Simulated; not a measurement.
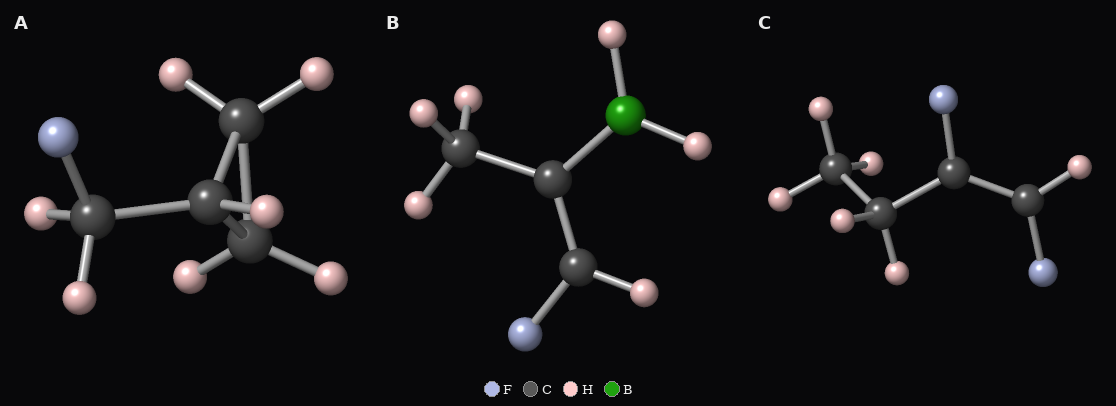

Figure made from data computed with an electronic-structure code.

Q: Match each picture to its SMILES.
(1) FCC1CC1
(2) CC/C(F)=C\F
(3) B/C(C)=C/F

A: A is (1), B is (3), C is (2).

Time and hardware: 3 timed runs behind this (inputs of 11 to 12 atoms) took 6.5 to 12 s of wall time each, on 4 threads of Arm Neoverse V1 or Arm Neoverse V2. The hosts were shared, so the times are rough. The program was a development build.
